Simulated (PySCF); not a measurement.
**Run report: C3H11PSi2, NMR shielding calculation**

- system: C3H11PSi2, SMILES C=C(C)[SiH2]P[SiH3]
- method: GIAO PBE0/pcSseg-1 NMR shielding, non-relativistic, gas phase (PySCF 2.14.0)

The geometry comes from this level: GFN2-xTB. It belongs to a series of runs on one base structure; here: PBE0/pcSseg-1; grid level 3. Figures and captions count atoms from 1; the log counts them from 0 in places.

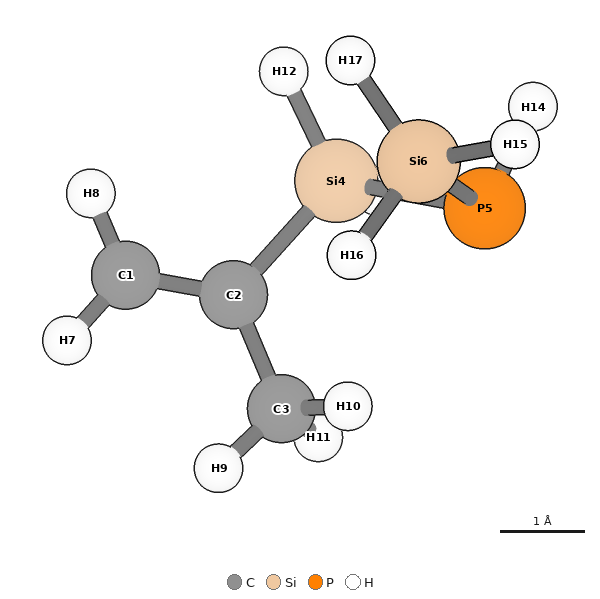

Figure 1. The input geometry (ball-and-stick view, seen at a tilt; atoms are numbered from 1 in the order of the input). Bond lengths as drawn: C–C 1.33 to 1.50 Å, C–H 1.08 to 1.09 Å, C–Si 1.89 Å, H–P 1.38 Å, H–Si 1.46 to 1.47 Å and P–Si 2.23 to 2.24 Å.

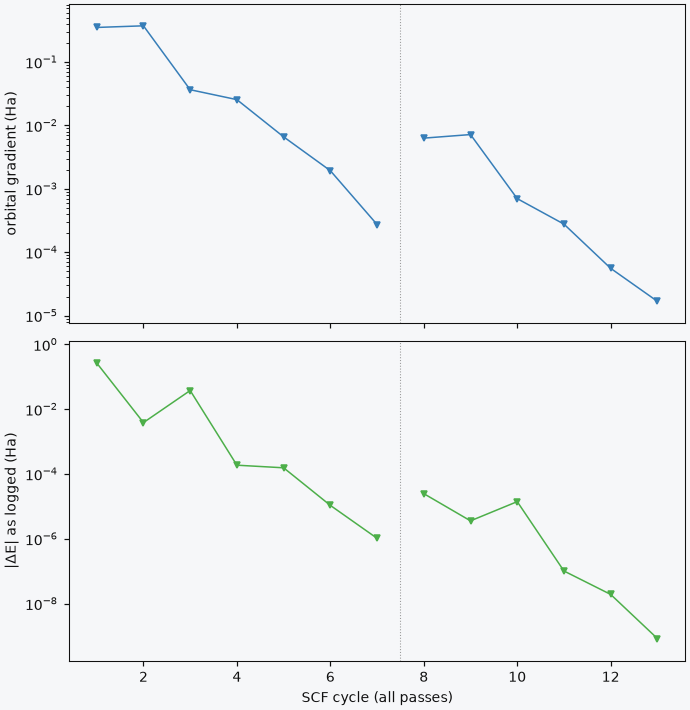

Figure 2. Convergence of the self-consistent field: orbital gradient and size of the energy change against the SCF cycle. The dotted line marks the change from a coarse to the final integration grid. The first 7 cycles use a coarse grid, the final grid takes over at cycle 8, and the field converges after 13 cycles in all.

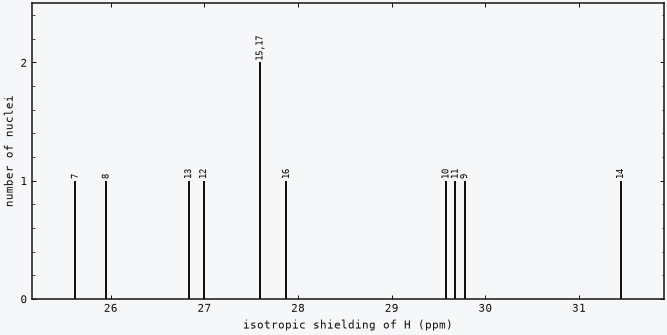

Figure 3. Isotropic shieldings of the hydrogen nuclei in this fixed geometry, labelled by atom number; shielding grows to the right, so chemical shift grows to the left. The least shielded is H7 (25.6 ppm), the most shielded H14 (31.4 ppm).

The input and output of the run follow.

**Input file**
```
{"job": {"kind": "nmr", "xc": "PBE0", "basis": "pcSseg-1", "pop": false, "grid": 3}, "charge": 0, "multiplicity": 1}
C     -1.931050     0.095020     1.387459
C     -1.304626    -0.307243     0.290762
C     -1.091221    -1.758710    -0.006699
Si    -0.610899     0.907354    -0.979833
P      1.412186     0.141612    -1.562179
Si     2.606938     0.534938     0.277672
H     -2.320461    -0.601534     2.115562
H     -2.088005     1.138391     1.602099
H     -1.440206    -2.391910     0.807160
H     -0.030176    -1.950329    -0.176972
H     -1.619984    -2.034747    -0.918735
H     -0.596827     2.265953    -0.420014
H     -1.412689     0.903184    -2.210839
H      1.794010     1.288636    -2.224778
H      4.015579     0.447362    -0.105198
H      2.262589    -0.513071     1.237611
H      2.347846     1.847123     0.877013
```

The first line tells a small driver script what to run in PySCF; the rest is the geometry in Å.

Command:
```bash
OMP_NUM_THREADS=1 python <driver script> task.json out
```

**What the program printed**
```
coarse grid: 14952 points
cycle   1  E = -1040.6136697305  dE =  2.661e-01  |g| = 3.512e-01  |ddm| = 3.639e+00
cycle   2  E = -1040.6098092636  dE =  3.860e-03  |g| = 3.726e-01  |ddm| = 7.176e-01
cycle   3  E = -1040.6475185939  dE = -3.771e-02  |g| = 3.658e-02  |ddm| = 4.025e-01
cycle   4  E = -1040.6477054480  dE = -1.869e-04  |g| = 2.552e-02  |ddm| = 5.584e-02
cycle   5  E = -1040.6478607689  dE = -1.553e-04  |g| = 6.606e-03  |ddm| = 2.526e-02
cycle   6  E = -1040.6478715166  dE = -1.075e-05  |g| = 1.934e-03  |ddm| = 8.304e-03
cycle   7  E = -1040.6478725531  dE = -1.036e-06  |g| = 2.737e-04  |ddm| = 2.864e-03
final grid: 207784 points
cycle   8  E = -1040.6829095898  dE = -2.475e-05  |g| = 6.304e-03  |ddm| = 2.391e-02
cycle   9  E = -1040.6829060102  dE =  3.580e-06  |g| = 7.178e-03  |ddm| = 1.289e-02
cycle  10  E = -1040.6829200382  dE = -1.403e-05  |g| = 7.006e-04  |ddm| = 7.462e-03
cycle  11  E = -1040.6829201396  dE = -1.015e-07  |g| = 2.775e-04  |ddm| = 7.681e-04
cycle  12  E = -1040.6829201588  dE = -1.918e-08  |g| = 5.571e-05  |ddm| = 2.825e-04
cycle  13  E = -1040.6829201596  dE = -8.363e-10  |g| = 1.681e-05  |ddm| = 8.887e-05
converged SCF energy = -1040.6829201596

GIAO shielding tensors (ppm)
atom      isotropic    diamagn.    paramagn.     s11        s22        s33       span
  0 C       50.793     252.602    -201.809    -63.850     71.383    144.847    208.697
  1 C       38.989     264.187    -225.198    -74.596     16.449    175.114    249.710
  2 C      159.268     247.964     -88.696    147.685    148.055    182.065     34.381
  3 Si     389.522     882.327    -492.804    338.698    400.884    428.985     90.287
  4 P      651.575     970.063    -318.488    583.080    619.180    752.464    169.384
  5 Si     431.461     880.572    -449.111    392.939    437.023    464.419     71.480
  6 H       25.622      30.865      -5.243     22.014     25.118     29.734      7.721
  7 H       25.951      31.847      -5.896     22.440     24.613     30.799      8.360
  8 H       29.778      30.497      -0.719     26.312     27.767     35.256      8.944
  9 H       29.580      31.655      -2.076     24.044     31.189     33.506      9.461
 10 H       29.680      29.130       0.549     25.869     27.884     35.286      9.417
 11 H       26.991      31.227      -4.236     23.405     25.538     32.029      8.624
 12 H       26.831      29.895      -3.064     23.563     24.595     32.335      8.772
 13 H       31.444      31.073       0.371     25.406     27.418     41.507     16.101
 14 H       27.580      28.990      -1.410     23.667     25.068     34.003     10.336
 15 H       27.876      30.309      -2.434     23.986     26.825     32.816      8.830
 16 H       27.607      29.826      -2.219     23.770     25.738     33.313      9.543
```

**Summary**

- outcome: converged
- total energy: −1040.682920 hartree
- HOMO: −7.17 eV
- LUMO: −0.33 eV
- dipole moment: 0.91 D
- isotropic shielding, C: 39.0 to 159.3 ppm
- isotropic shielding, Si: 389.5 to 431.5 ppm
- isotropic shielding, P: 651.6 ppm
- isotropic shielding, H: 25.6 to 31.4 ppm
- hardware: 1 CPU thread, shared host
- wall time: 43 s
- peak memory: 0.85 GiB

**Remarks**

Settings noted for this run: PBE0/pcSseg-1; grid level 3.

Hardware used: one thread of Arm Neoverse N1. The machine was shared with other jobs.
